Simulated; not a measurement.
Input of the run:

```
crystal:
  lattice:
    - [0.0, 4.21834592, 4.21834592]
    - [4.21834592, 0.0, 4.21834592]
    - [4.21834592, 4.21834592, 0.0]
  atoms:
    - { symbol: Mn, position: [0.625, 0.625, 0.625], spin: 4.5 }
    - { symbol: Mn, position: [0.125, 0.625, 0.625], spin: -4.5 }
    - { symbol: Mn, position: [0.625, 0.625, 0.125], spin: 4.5 }
    - { symbol: Mn, position: [0.625, 0.125, 0.625], spin: -4.5 }
    - { symbol: Ga, position: [0.0, 0.0, 0.0], spin: 0.0 }
    - { symbol: Ga, position: [0.25, 0.25, 0.25], spin: 0.0 }
    - { symbol: O, position: [0.3689, 0.3689, 0.3689], spin: 0.0 }
    - { symbol: O, position: [0.3567, 0.8811, 0.8811], spin: 0.0 }
    - { symbol: O, position: [0.3689, 0.3689, 0.8933], spin: 0.0 }
    - { symbol: O, position: [0.8811, 0.3567, 0.8811], spin: 0.0 }
    - { symbol: O, position: [0.8933, 0.3689, 0.3689], spin: 0.0 }
    - { symbol: O, position: [0.8811, 0.8811, 0.8811], spin: 0.0 }
    - { symbol: O, position: [0.3689, 0.8933, 0.3689], spin: 0.0 }
    - { symbol: O, position: [0.8811, 0.8811, 0.3567], spin: 0.0 }
kpoints:
  mp_grid: { grid: [5, 5, 5], shift: [0, 0, 0] }
  band_path:
    path:
      - [0.0, 0.0, 0.0]
      - [0.5, 0.0, 0.5]
      - [0.625, 0.25, 0.625]
      - [0.375, 0.375, 0.75]
      - [0.0, 0.0, 0.0]
      - [0.5, 0.5, 0.5]
      - [0.5, 0.25, 0.75]
      - [0.5, 0.0, 0.5]
    npoints: 10
magnetization:
  spin_polarized: true
scf:
  occupations: { method: fermi_dirac, width: 0.0241 }
  lower_state_search: "off"
  max_iter: 200
hamiltonian:
  pseudopotentials: { kind: paw }
  xc: pbe
  hubbard:
    projectors: all-electron-ortho-atomic
    sites: [{ species: Mn, l: d, u_eff: 3.52 }]
basis:
  ecutwfc: 420
  fft_grid_basis: typed
output:
  forces: true
  stress: true
  eigenvalues: true
  bader: true
  populations: true
  elf: true
  write_potential: true
  volumetric_format: npy
  dos:
    e_range: [-12, 8]
    de: 0.05
    projected: { site_lists: { Ga: [Ga], Mn: [Mn], O: [O] } }
checkpoint:
  read: saved_state
```

Command:
```bash
dft run input.yaml --threads 2 --pin off --max-ram 5120MiB --backend cpu --events-out ev --progress --plain --runs-dir out
```

What Bader charges does it give?

The Bader charges are Ga +1.93 e, Mn +1.57 e and O −1.27 e. Summed over the cell, Mn gives up most (6.3 e) and O takes most (10.2 e). O has the largest basins, 12.2 Å³ on average, and Ga the smallest, 7.8 Å³.

The structure was built from a prototype or by substitution, so it need not be a known phase. The atoms aren't at rest in this cell (largest force 4.4 eV/Å), so the relaxed material can differ. The cell is at 17 GPa in this functional.

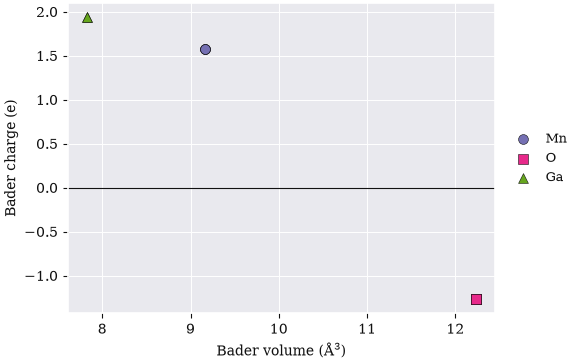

Bader charges of the atoms (positive: electrons lost), against the volumes of their basins.

The calculation behind this (14 atoms in its input) took 78 s (wall time) on 2 threads of Intel Xeon 6975P-C (Granite Rapids). The host was shared with other jobs. The program was a development build.
